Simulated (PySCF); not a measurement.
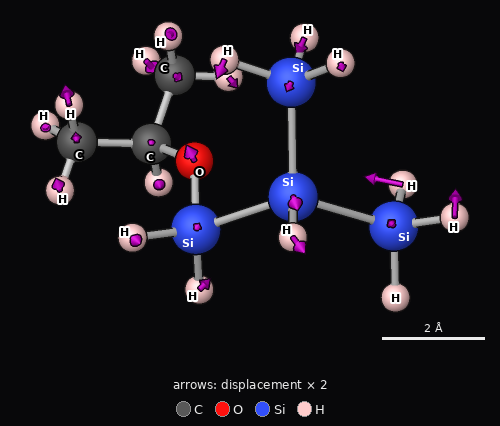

This is a relaxation of C$_{3}$H$_{16}$OSi$_{4}$. The starting structure is drawn; purple arrows show the displacements, 2 times their true length. The two geometries are superimposed by the best rigid fit.

Style: ball-and-stick. Shown at a tilt.

The start comes from GFN2-xTB. Its atoms were then displaced at random by about 0.01 Å.

Theory: PBE0-D3(BJ)/def2-SVP geometry optimisation, gas phase (PySCF 2.14.0, density-fitted response routines). 

Q: Atoms of which element are displaced furthest, and by how much?

A: Hydrogen: up to 0.41 Å, against 0.24 Å for silicon.

Q: Describe the change and its energy.

A: The largest move after the best rigid fit is that of an H atom, 0.41 Å. By element the largest moves are H 0.41 Å, Si 0.24 Å, O 0.22 Å, C 0.12 Å. Near-neighbour distances that change, for instance: H–Si 1.439 → 1.497 Å, O–Si 1.617 → 1.671 Å, C–H 1.053 → 1.101 Å, H–Si 1.461 → 1.499 Å. Among the angles between lasting bonds that change: Si–Si–Si 112.6° → 104.1°, Si–Si–H 105.1° → 113.0°, O–Si–Si 93.2° → 100.6°. The energy falls by 0.469 eV in 11 geometry steps.

Time and hardware: the PBE0-D3(BJ)/def2-SVP geometry optimisation behind this (24 atoms in its input) took 5.6 min of wall time on one thread of Arm Neoverse V1, with a peak memory of 0.92 GiB. The host was shared, so the time is rough.
